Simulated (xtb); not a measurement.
CH$_{7}$BGaN (charge +1): energy and gradient calculation

- system: CH$_{7}$BGaN, charge +1, multiplicity 2
- method: GFN1-xTB (xtb 6.7.1)

The geometry is that of the parent species in another charge or spin state. The geometry comes from this level: GFN2-xTB.

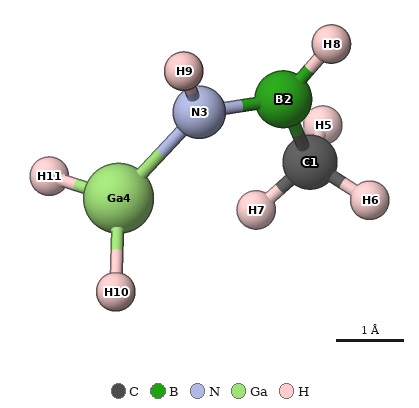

**Figure 1.** The structure (ball-and-stick view, seen at a tilt; atoms are numbered from 1 in the order of the input). Sticks mark near contacts. Bond lengths as drawn: B–C 1.58 Å, B–H 1.17 Å, B–N 1.40 Å, C–H 1.09 to 1.11 Å, Ga–H 1.56 to 1.57 Å, Ga–N 1.87 Å and H–N 1.02 Å.

**The input (start.xyz)**
```
11

C     -1.19621     0.84943    -0.09568
B     -0.57439    -0.06003     1.04337
N      0.61878    -0.73312     0.74190
Ga     1.49286    -0.61802    -0.90957
H     -2.19067     0.51592    -0.38772
H     -1.29095     1.88833     0.21474
H     -0.55761     0.82735    -0.99819
H     -1.08609    -0.17015     2.09509
H      0.99742    -1.30910     1.48811
H      2.63086     0.43334    -1.13197
H      1.15601    -1.62395    -2.06008
```

**File input.inp**
```
$chrg 1
$spin 1
$end
```

Run as:
```bash
xtb start.xyz --grad --input input.inp --gfn 1 | tee xtb.out
```

**Log**
```
* xtb version 6.7.1
   ID    Z sym.   atoms
    1    6 C      1
    2    5 B      2
    3    7 N      3
    4   31 Ga     4
    5    1 H      5-11

           -------------------------------------------------
          |                Calculation Setup                |
           -------------------------------------------------

          program call               : xtb start.xyz --grad --input input.inp --gfn 1
          coordinate file            : start.xyz
          omp threads                :                     1

           -------------------------------------------------
          |                 G F N 1 - x T B                 |
           -------------------------------------------------

      * Hamiltonian:
        H0-scaling (s, p, d)           1.850000    2.250000    2.000000
        zeta-weighting                 0.000000
      * Dispersion:
        s8                             2.400000
        a1                             0.630000
        a2                             5.000000
        s9                             0.000000
      * Repulsion:
        kExp                           1.500000
        rExp                           1.000000
      * Coulomb:
        alpha                          2.000000
        third order                    atomic
        anisotropic                    false
      * Halogen bond correction:
        rad-scale                      1.300000
        damping                        0.440000

          ...................................................
          :                      SETUP                      :
          :.................................................:
          :  # basis functions                  36          :
          :  # atomic orbitals                  35          :
          :  # shells                           23          :
          :  # electrons                        21          :
          :  # halogen bonds                     0          :
          :  max. iterations                   250          :
          :  Hamiltonian                  GFN1-xTB          :
          :  restarted?                      false          :
          :  GBSA solvation                  false          :
          :  PC potential                    false          :
          :  electronic temp.          300.0000000     K    :
          :  accuracy                    1.0000000          :
          :  -> integral cutoff          0.2500000E+02      :
          :  -> integral neglect         0.1000000E-07      :
          :  -> SCF convergence          0.1000000E-05 Eh   :
          :  -> wf. convergence          0.2000000E-04 e    :
          :  Broyden damping             0.4000000          :
          :  net charge                          1          :
          :  unpaired electrons                  1          :
          ...................................................

 iter      E             dE          RMSdq      gap      omega  full diag
   1    -11.3449451 -0.113449E+02  0.677E+00    5.77       0.0  T
   2    -11.3666549 -0.217098E-01  0.500E+00    5.72       1.0  T
   3    -11.4102369 -0.435821E-01  0.255E+00    5.73       1.0  T
   4    -11.4201523 -0.991533E-02  0.168E+00    5.17       1.0  T
   5    -11.4436177 -0.234654E-01  0.840E-01    5.79       1.0  T
   6    -11.4309893  0.126284E-01  0.103E+00    5.80       1.0  T
   7    -11.4395805 -0.859123E-02  0.795E-01    5.81       1.0  T
   8    -11.4492918 -0.971126E-02  0.310E-01    5.79       1.0  T
   9    -11.4506753 -0.138351E-02  0.240E-01    5.80       1.0  T
  10    -11.4518149 -0.113958E-02  0.484E-02    5.83       1.0  T
  11    -11.4518267 -0.118119E-04  0.372E-02    5.83       1.0  T
  12    -11.4518580 -0.313325E-04  0.445E-03    5.83       6.8  T
  13    -11.4518521  0.591442E-05  0.151E-02    5.83       2.0  T
  14    -11.4518582 -0.602764E-05  0.240E-03    5.83      12.6  T
  15    -11.4518582 -0.790019E-07  0.117E-03    5.83      25.7  T
  16    -11.4518583 -0.247980E-07  0.457E-04    5.83      66.0  T
  17    -11.4518583 -0.474402E-08  0.337E-05    5.83     894.3  T
  18    -11.4518583 -0.250839E-10  0.214E-06    5.83   14104.7  T

   *** convergence criteria satisfied after 18 iterations ***

         #    Occupation            Energy/Eh            Energy/eV
      -------------------------------------------------------------
         1        2.0000           -0.9400889             -25.5811
       ...           ...                  ...                  ...
         5        2.0000           -0.7112915             -19.3552
         6        2.0000           -0.6921734             -18.8350
         7        2.0000           -0.6805134             -18.5177
         8        2.0000           -0.6586047             -17.9215
         9        2.0000           -0.6530297             -17.7698
        10        1.5704           -0.6250807             -17.0093
        11        1.4296           -0.6245420             -16.9947 (HOMO)
        12                         -0.4103710             -11.1668 (LUMO)
        13                         -0.3839441             -10.4477
        14                         -0.3685790             -10.0295
        15                         -0.3109536              -8.4615
        16                         -0.2956942              -8.0462
       ...                                ...                  ...
        35                          0.6498070              17.6821
      -------------------------------------------------------------
                  HL-Gap            0.2141710 Eh            5.8279 eV
             Fermi-level           -0.5711339 Eh          -15.5413 eV

 SCC (total)                   0 d,  0 h,  0 min,  0.010 sec
 SCC setup                      ...        0 min,  0.000 sec (  0.563%)
 Dispersion                     ...        0 min,  0.000 sec (  0.296%)
 classical contributions        ...        0 min,  0.000 sec (  0.149%)
 integral evaluation            ...        0 min,  0.003 sec ( 25.259%)
 iterations                     ...        0 min,  0.004 sec ( 42.517%)
 molecular gradient             ...        0 min,  0.003 sec ( 30.096%)
 printout                       ...        0 min,  0.000 sec (  0.943%)

         :::::::::::::::::::::::::::::::::::::::::::::::::::::
         ::                     SUMMARY                     ::
         :::::::::::::::::::::::::::::::::::::::::::::::::::::
         :: total energy             -11.319588295928 Eh    ::
         :: gradient norm              0.040387542090 Eh/a0 ::
         :: HOMO-LUMO gap              5.827890467573 eV    ::
         ::.................................................::
         :: SCC energy               -11.451858269704 Eh    ::
         :: -> electrostatic           0.102871680318 Eh    ::
         :: repulsion energy           0.135377318248 Eh    ::
         :: dispersion energy         -0.003107344472 Eh    ::
         :: halogen bond corr.         0.000000000000 Eh    ::
         :: add. restraining           0.000000000000 Eh    ::
         :: total charge               1.000000000000 e     ::
         :::::::::::::::::::::::::::::::::::::::::::::::::::::

           -------------------------------------------------
          |                Property Printout                |
           -------------------------------------------------

    * Orbital Energies and Occupations

         #    Occupation            Energy/Eh            Energy/eV
      -------------------------------------------------------------
         1        2.0000           -0.9400889             -25.5811
         2        2.0000           -0.8034551             -21.8631
         3        2.0000           -0.7611639             -20.7123
         4        2.0000           -0.7536890             -20.5089
         5        2.0000           -0.7112915             -19.3552
         6        2.0000           -0.6921734             -18.8350
         7        2.0000           -0.6805134             -18.5177
         8        2.0000           -0.6586047             -17.9215
         9        2.0000           -0.6530297             -17.7698
        10        1.5704           -0.6250807             -17.0093
        11        1.4296           -0.6245420             -16.9947 (HOMO)
        12                         -0.4103710             -11.1668 (LUMO)
        13                         -0.3839441             -10.4477
        14                         -0.3685790             -10.0295
        15                         -0.3109536              -8.4615
        16                         -0.2956942              -8.0462
        17                         -0.2742655              -7.4631
        18                         -0.2664489              -7.2504
        19                         -0.2605548              -7.0901
        20                         -0.2485478              -6.7633
        21                         -0.2415948              -6.5741
        22                         -0.2299727              -6.2579
       ...                                ...                  ...
        35                          0.6498070              17.6821
      -------------------------------------------------------------
                  HL-Gap            0.2141710 Eh            5.8279 eV
             Fermi-level           -0.5711339 Eh          -15.5413 eV

  Mulliken/CM5 charges         n(s)   n(p)   n(d)
     1C    -0.14493 -0.22548   1.053  3.092  0.000
     2B     0.34347  0.14390   0.955  1.702  0.000
     3N    -0.38098 -0.65406   1.518  3.863  0.000
     4Ga    0.61623  0.56876   1.229  1.007  0.148
     5H     0.09347  0.14985   0.907  0.000  0.000
     6H     0.09309  0.14947   0.907  0.000  0.000
     7H     0.06141  0.12385   0.939  0.000  0.000
     8H     0.03274  0.14794   0.967  0.000  0.000
     9H     0.26017  0.45791   0.740  0.000  0.000
    10H     0.01363  0.06988   0.986  0.000  0.000
    11H     0.01170  0.06799   0.988  0.000  0.000

Wiberg/Mayer (AO) data.
largest (>0.10) Wiberg bond orders for each atom

 ---------------------------------------------------------------------------
     #   Z sym  total        # sym  WBO       # sym  WBO       # sym  WBO
 ---------------------------------------------------------------------------
     1   6 C    3.886 --     2 B    0.953     6 H    0.944     5 H    0.942
                             7 H    0.915
     2   5 B    3.164 --     3 N    1.258     1 C    0.953     8 H    0.807
     3   7 N    3.112 --     2 B    1.258     9 H    0.885     4 Ga   0.788
     4  31 Ga   2.603 --     3 N    0.788    11 H    0.771    10 H    0.769
     5   1 H    0.986 --     1 C    0.942
     6   1 H    0.987 --     1 C    0.944
     7   1 H    0.987 --     1 C    0.915
     8   1 H    0.858 --     2 B    0.807
     9   1 H    0.926 --     3 N    0.885
    10   1 H    0.886 --     4 Ga   0.769
    11   1 H    0.887 --     4 Ga   0.771
 ---------------------------------------------------------------------------

Topologies differ in total number of bonds
Writing topology from bond orders to xtbtopo.mol

 dipole moment from electron density (au)
     X       Y       Z
   1.2848  -0.8651   0.0129  total (Debye):    3.937

           -------------------------------------------------
          | TOTAL ENERGY              -11.319588295928 Eh   |
          | GRADIENT NORM               0.040387542090 Eh/α |
          | HOMO-LUMO GAP               5.827890467573 eV   |
           -------------------------------------------------

------------------------------------------------------------------------
------------------------------------------------------------------------
 total:
 *  cpu-time:     0 d,  0 h,  0 min,  0.015 sec
 * ratio c/w:     1.000 speedup
 SCF:
 *  cpu-time:     0 d,  0 h,  0 min,  0.010 sec
 * ratio c/w:     0.999 speedup
```

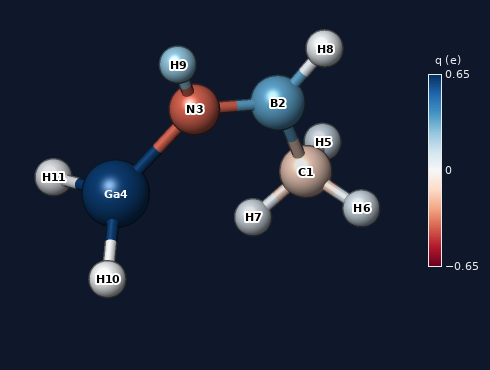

**Figure 2.** Mulliken charges, as the colour of each atom (ball-and-stick view, seen at a tilt; atoms are numbered from 1 in the order of the input). By element: C −0.14, B +0.34, N −0.38, Ga +0.62 and H +0.01 to +0.26 e.

**Summary**

```json
{"quantity": "outcome", "value": "converged"}
{"quantity": "electrons treated", "value": "21"}
{"quantity": "total energy", "value": "−11.319588 hartree"}
{"quantity": "dispersion energy", "value": "−0.003107 hartree"}
{"quantity": "basis functions", "value": "36"}
{"quantity": "largest force", "value": "1.320 eV/Å"}
{"quantity": "hardware", "value": "1 thread of Intel Xeon (Granite Rapids), 64 GiB of memory available, shared host"}
{"quantity": "peak memory", "value": "0.068 GiB"}
```
